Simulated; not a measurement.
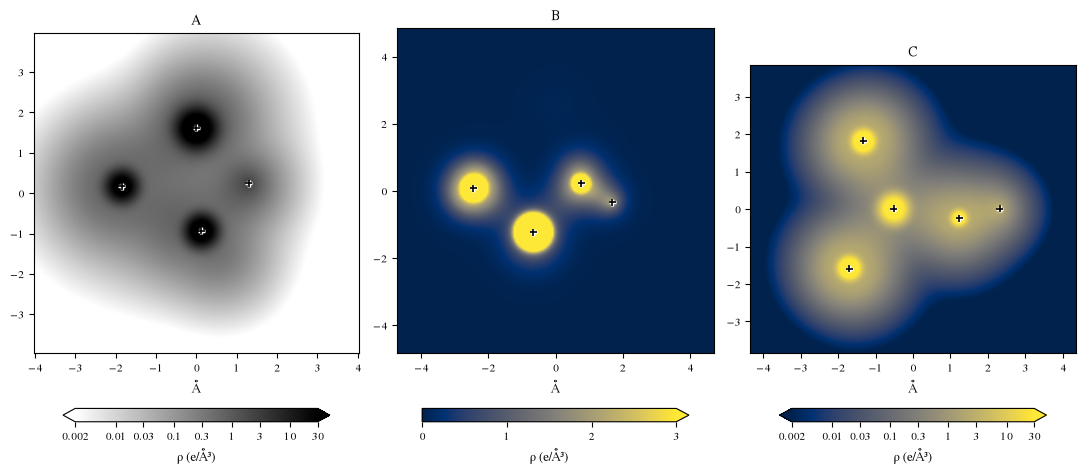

The electron density of 3 systems, each on a plane through atoms (crosses mark nuclei in the plane).

All numbers below come from an electronic-structure code, isolated molecule in a Gaussian basis; Kohn-Sham density functional theory, functional PBE0.

System 1: CH3BCl2Ge (SMILES ClB[CH2][Ge][Cl]), the plane of atoms C1, Ge5 and Cl4. Geometry: PBE0-D3(BJ)/pcseg-1.

```xyz
8

C    -2.1841    0.4093   -0.4399
B    -0.7135    0.1921   -0.8142
Cl    0.5789    0.4416    0.3522
Cl   -2.0535   -1.6715    1.9943
Ge   -3.1285   -1.3106    0.1000
H    -0.3769   -0.2005   -1.8968
H    -2.7784    0.7532   -1.2981
H    -2.3266    1.0632    0.4336
```

System 2: FGeH2Si2 (charge −1), the plane of atoms Si3, Ge2 and H6. Geometry: PBE-D3(BJ)/def2-SVPD.

```yaml
atoms:
  - { symbol: F, position_ang: [-2.0033, 0.2466, 1.1142] }
  - { symbol: Ge, position_ang: [1.1439, 1.3414, 2.7831] }
  - { symbol: Si, position_ang: [-0.8602, -0.1719, 2.3180] }
  - { symbol: Si, position_ang: [1.2703, -0.8131, 1.8349] }
  - { symbol: H, position_ang: [-1.8085, -0.7444, 3.3566] }
  - { symbol: H, position_ang: [-0.7187, 1.3037, 3.0654] }
```

System 3: CHCl2Si (charge +1, triplet), the molecular plane. Geometry: PBE-D3(BJ)/def2-SVP.

```xyz
5

C    -1.9414    1.8566   -0.1491
Cl   -0.0103   -0.5720   -1.0672
Cl    0.4790    1.0246    1.9265
Si   -0.5541    0.8276    0.2353
H    -2.6977    2.6470   -0.0243
```

### Match each panel to its system.

Panel A is system 2, FGeH2Si2: the plane holds Ge, Si and H. Si–Si (2.28 Å): ρ is about 0.59 e/Å³ halfway. Panel B is system 1, CH3BCl2Ge: the plane holds C, Cl, Ge and H. C–Ge (2.04 Å): ρ at the midpoint is about 0.73 e/Å³. Panel C is system 3, CHCl2Si: the plane holds C, Cl, Si and H. C–Si (1.77 Å): the density is about 1.1 e/Å³ at the midpoint.

Run times: 3 timed runs behind this (inputs of 5 to 8 atoms) took 7.5 to 14 s of wall time each, on 1 to 2 threads of Intel Xeon Platinum 8259CL (Skylake/Cascade Lake). Launch command of the longest: `dft run input.yaml --threads 1 --pin off --max-ram 2610MiB --events-out events.jsonl --progress --plain --runs-dir runs`. The hosts were shared with other jobs. The program was a development build.
